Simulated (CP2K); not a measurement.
# C2H5FSi (SMILES F/C=C/[SiH3]): PBE/DZVP-MOLOPT-SR-GTH (core potential)

What is the vertical ionisation energy of C2H5FSi at PBE/DZVP-MOLOPT-SR-GTH (core potential)? 

The results are computed with CP2K 2026.2.

1 further run of the same task is left out (set aside as unsound or not needed).

### 1 The system as given

The species is C2H5FSi (9 atoms), meant as a singlet with charge 0. As SMILES, `F/C=C/[SiH3]`. The shape is that of a PBE0-D4/def2-TZVP optimisation.

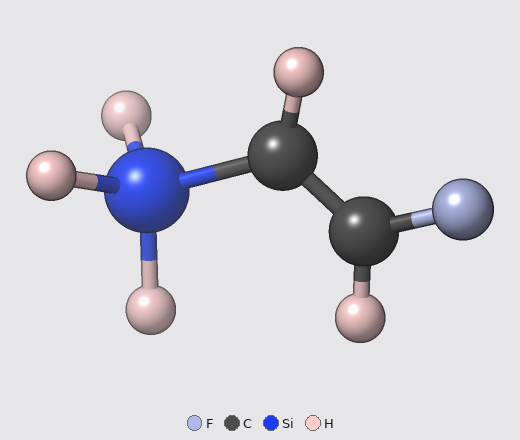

The structure, seen from a chosen angle (fluorine light blue, carbon dark grey, silicon blue, hydrogen pink).

### 2 A single-point energy at PBE/DZVP-MOLOPT-SR-GTH (core potential)

mol.inp

```
&GLOBAL
  PROJECT mol
  RUN_TYPE ENERGY
  PRINT_LEVEL MEDIUM
&END

&FORCE_EVAL
  METHOD QUICKSTEP
  &DFT
    BASIS_SET_FILE_NAME BASIS_MOLOPT
    POTENTIAL_FILE_NAME GTH_POTENTIALS
    &QS
      METHOD GPW
      EPS_DEFAULT 1.0E-10
    &END
    &MGRID
      CUTOFF 400
      REL_CUTOFF 50
      NGRIDS 4
    &END
    &POISSON
      PERIODIC NONE
      POISSON_SOLVER MULTIPOLE
    &END
    &SCF
      SCF_GUESS ATOMIC
      EPS_SCF 1.0E-06
      MAX_SCF 30
      &OT
        MINIMIZER CG
        PRECONDITIONER FULL_SINGLE_INVERSE
      &END
      &OUTER_SCF
        EPS_SCF 1.0E-06
        MAX_SCF 10
      &END
    &END
    &XC
      &XC_FUNCTIONAL PBE
      &END
    &END
    &PRINT
      &MOMENTS
        PERIODIC F
        REFERENCE COM
        MAX_MOMENT 1
      &END
      &MO_CUBES
        NLUMO 3
        NHOMO -1
        WRITE_CUBE F
      &END
      &HIRSHFELD OFF
      &END
    &END
  &END
  &SUBSYS
    &CELL
      ABC 10.1 11.7 10.2
      PERIODIC NONE
    &END
    &COORD
      SCALED T
      F    0.34635644   0.70267094   0.54964216
      C    0.41384158   0.61669658   0.49528922
      C    0.43776238   0.51967949   0.55733824
      Si   0.53190099   0.40302137   0.47755392
      H    0.44494059   0.63760256   0.39625980
      H    0.40019802   0.51097863   0.65672059
      H    0.65364356   0.37561966   0.55321078
      H    0.45063366   0.29732906   0.46898529
      H    0.56936634   0.44040598   0.34327941
    &END
    &KIND F
      BASIS_SET DZVP-MOLOPT-SR-GTH-q7
      POTENTIAL GTH-PBE-q7
    &END
    &KIND C
      BASIS_SET DZVP-MOLOPT-SR-GTH-q4
      POTENTIAL GTH-PBE-q4
    &END
    &KIND Si
      BASIS_SET DZVP-MOLOPT-SR-GTH-q4
      POTENTIAL GTH-PBE-q4
    &END
    &KIND H
      BASIS_SET DZVP-MOLOPT-SR-GTH-q1
      POTENTIAL GTH-PBE-q1
    &END
  &END
&END
```

Run with:

```console
$ OMP_NUM_THREADS=1 cp2k.psmp -i mol.inp > mol.out 2>&1
```

What it wrote:

```text
CP2K| version string:                                       CP2K version 2026.2
[...]
 GLOBAL| Method name                                                        CP2K
[...]
 GLOBAL| Run type                                                         ENERGY
[...]
 DFT| Spin restricted Kohn-Sham (RKS) calculation                            RKS
 DFT| Multiplicity                                                             1
[...]
 DFT| Charge                                                                   0
[...]
 FUNCTIONAL| PBE:
 QS| Method:                                                                 GPW
[...]
 QS| Density cutoff [a.u.]:                                                200.0
[...]
 QS| Relative density cutoff [a.u.]:                                        25.0
[...]
                             - Atoms:                                          9
[...]
                             - Spherical basis functions:                     77
[...]
 Number of electrons:                                                         24
[...]
     1 OT CG       0.80E-01    1.2     0.13322591       -40.5669998906 -4.06E+01
[...]
     3 OT CG       0.12E+00    1.3     0.00000048       -42.4611798623 -1.06E-10
  *** SCF run converged in     3 steps ***
[...]
  Overlap energy of the core charge distribution:               0.00000187472802
  Self energy of the core charge distribution:               -108.29281079838124
  Core Hamiltonian energy:                                     31.14514709464100
  Hartree energy:                                              45.77818126668539
  Exchange-correlation energy:                                -11.09169929999755
  Total energy:                                               -42.46117986232439
[...]
                     Mulliken Population Analysis
 #  Atom  Element  Kind  Atomic population                           Net charge
       1     F        1          7.148693                             -0.148693
       2     C        2          3.883933                              0.116067
       3     C        2          4.194431                             -0.194431
       4     Si       3          4.069538                             -0.069538
       5     H        4          0.934825                              0.065175
       6     H        4          0.928151                              0.071849
       7     H        4          0.945791                              0.054209
       8     H        4          0.945855                              0.054145
       9     H        4          0.948783                              0.051217
 # Total charge                             24.000000                 -0.000000
[...]
  Dipole moment [Debye]
    X=  0.3581134E+00 Y= -0.4474561E+00 Z= -0.3653822E+00  Total=      0.6796811
[...]
 HOMO - LUMO gap [eV] :    5.403042
 ENERGY| Total FORCE_EVAL ( QS ) energy [hartree]            -42.461179862324386
[...]
```

Wall time 67 s (1 thread of Arm Neoverse V2, shared host); peak memory 0.9 GiB.

### 3 The doublet cation, same level

calc.inp

```
&GLOBAL
    PROJECT calc
    RUN_TYPE ENERGY
    PRINT_LEVEL MEDIUM
&END GLOBAL
&FORCE_EVAL
    METHOD Quickstep
    &DFT
        BASIS_SET_FILE_NAME BASIS_MOLOPT
        POTENTIAL_FILE_NAME GTH_POTENTIALS
        CHARGE 1
        MULTIPLICITY 2
        UKS T
        &QS
            METHOD GPW
            EPS_DEFAULT 1.0E-10
        &END QS
        &MGRID
            CUTOFF 400
            REL_CUTOFF 50
            NGRIDS 4
        &END MGRID
        &POISSON
            PERIODIC NONE
            POISSON_SOLVER MULTIPOLE
        &END POISSON
        &SCF
            SCF_GUESS ATOMIC
            EPS_SCF 1.0E-05
            MAX_SCF 40
            &OT ON
                MINIMIZER DIIS
                PRECONDITIONER FULL_ALL
            &END OT
            &OUTER_SCF
                EPS_SCF 1.0E-05
                MAX_SCF 2
            &END OUTER_SCF
        &END SCF
        &XC
            &XC_FUNCTIONAL PBE
            &END XC_FUNCTIONAL
        &END XC
        &PRINT
            &MOMENTS
                PERIODIC F
                REFERENCE COM
                MAX_MOMENT 1
            &END MOMENTS
            &MO_CUBES
                NLUMO 2
                NHOMO -1
                WRITE_CUBE F
            &END MO_CUBES
            &HIRSHFELD OFF
            &END HIRSHFELD
        &END PRINT
    &END DFT
    &SUBSYS
        &CELL
            ABC [angstrom] 10.1 11.7 10.2
            PERIODIC NONE
        &END CELL
        &COORD
            UNIT bohr
            F     -2.3808659     4.4614544     0.9569573
            C     -1.0928286     2.5605789    -0.0907069
            C     -0.6362708     0.4155508     1.1053008
            Si     1.1604808    -2.1637364    -0.4325583
            H     -0.4992656     3.0228059    -1.9995192
            H     -1.3532329     0.2231767     3.0209162
            H      3.4840881    -2.7695826     1.0257433
            H     -0.3906064    -4.5005717    -0.5977204
            H      1.8755532    -1.3371702    -3.0207272
        &END COORD
        &TOPOLOGY
            &CENTER_COORDINATES
            &END CENTER_COORDINATES
        &END TOPOLOGY
        &KIND F
            BASIS_SET DZVP-MOLOPT-SR-GTH-q7
            POTENTIAL GTH-PBE-q7
        &END KIND
        &KIND C
            BASIS_SET DZVP-MOLOPT-SR-GTH-q4
            POTENTIAL GTH-PBE-q4
        &END KIND
        &KIND Si
            BASIS_SET DZVP-MOLOPT-SR-GTH-q4
            POTENTIAL GTH-PBE-q4
        &END KIND
        &KIND H
            BASIS_SET DZVP-MOLOPT-SR-GTH-q1
            POTENTIAL GTH-PBE-q1
        &END KIND
    &END SUBSYS
&END FORCE_EVAL
```

Run with:

```console
$ OMP_NUM_THREADS=1 cp2k.psmp -i calc.inp > calc.out 2>&1
```

What it wrote, shortened:

```text
CP2K| version string:                                       CP2K version 2026.2
[...]
 GLOBAL| Method name                                                        CP2K
[...]
 GLOBAL| Run type                                                         ENERGY
[...]
 DFT| Spin unrestricted (spin-polarized) Kohn-Sham calculation               UKS
 DFT| Multiplicity                                                             2
[...]
 DFT| Charge                                                                   1
[...]
 FUNCTIONAL| PBE:
 QS| Method:                                                                 GPW
[...]
 QS| Density cutoff [a.u.]:                                                200.0
[...]
 QS| Relative density cutoff [a.u.]:                                        25.0
[...]
                             - Atoms:                                          9
[...]
                             - Spherical basis functions:                     77
[...]
 Number of electrons:                                                         12
[...]
     1 OT DIIS     0.15E+00    1.9     0.09657526       -40.0415308637 -4.00E+01
[...]
     3 OT DIIS     0.15E+00    2.2     0.00000869       -42.1009994242 -1.47E-07
  *** SCF run converged in     3 steps ***
[...]
  Overlap energy of the core charge distribution:               0.00000187472847
  Self energy of the core charge distribution:               -108.29281079838124
  Core Hamiltonian energy:                                     30.73598170224646
  Hartree energy:                                              46.19927597865149
  Exchange-correlation energy:                                -10.74344818147489
  Total energy:                                               -42.10099942422972
[...]
                     Mulliken Population Analysis
 #  Atom  Element  Kind  Atomic population (alpha,beta) Net charge  Spin moment
       1     F        1         3.548389     3.428627     0.022984     0.119763
       2     C        2         1.998729     1.716485     0.284786     0.282243
       3     C        2         2.207364     1.819492    -0.026856     0.387872
       4     Si       3         1.907497     1.868418     0.224085     0.039078
[...]
  Dipole moment [Debye]
    X=  0.9322862E+00 Y= -0.1747038E+01 Z= -0.3418255E+00  Total=      2.0095136
[...]
 HOMO - LUMO gap [eV] :    0.955099
 ENERGY| Total FORCE_EVAL ( QS ) energy [hartree]            -42.100999424229720
[...]
```

It took 95 s on 1 thread of Arm Neoverse V2, shared host; peak memory 1.1 GiB.

### 4 Outcome

At PBE/DZVP-MOLOPT-SR-GTH (core potential):

| quantity | value |
| --- | --- |
| singlet C2H5FSi: total energy | -42.46118 Eh |
| singlet C2H5FSi: dipole moment | 0.68 D |
| singlet C2H5FSi: HOMO energy | -6.55 eV |
| singlet C2H5FSi: LUMO energy | -1.15 eV |
| singlet C2H5FSi: HOMO–LUMO gap | 5.40 eV |
| doublet cation: total energy | -42.10100 Eh |
| doublet cation: HOMO energy (highest over α and β) | -13.92 eV |
| doublet cation: LUMO energy (lowest over α and β) | -12.96 eV |
| doublet cation: ⟨S²⟩ | 0.753 |
| vertical ionisation energy (to the doublet cation) | 9.801 eV |

Removing an electron at fixed nuclei costs 9.80 eV (226 kcal/mol). The negative HOMO energy of the first species, 6.55 eV, lies 3.25 eV below that difference.
